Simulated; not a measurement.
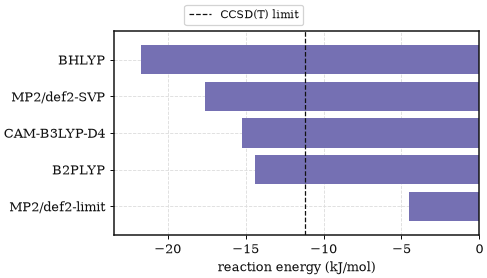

Electronic reaction energy of BN₂H₅S (NB(N)S) + AlH₂F ([F][AlH2]) → BN₂H₄F (NB(N)F) + AlH₃S ([AlH2][SH]) (SMILES in brackets) at several levels (functionals in def2-TZVPP unless a basis is named), isolated molecules at PBE0-D4 triple-zeta geometries, minima by their frequencies, no zero-point or thermal terms. The line is frozen-core CCSD(T) at the basis limit (MP2 extrapolated from triple and quadruple zeta, plus CCSD(T) less MP2 in a smaller set). B2PLYP holds a correlation term that converges slowly with the basis, so part of the distance to the limit is basis error. No dispersion term is added to BHLYP and B2PLYP. The distance of MP2/def2-SVP to the limit includes basis error.

What do zero-point energy and temperature add?

Answer. Zero-point change 1.2 kJ/mol; at 298.15 K and 1 bar the CCSD(T) limit plus thermal terms gives an enthalpy of reaction of −10.7 and a free energy of −9.6 kJ/mol (harmonic PBE0-D4 modes, ideal gas).

What range do the values span, the line included?

Answer. From −21.7 kJ/mol (BHLYP) to −4.5 kJ/mol (MP2/def2-limit).
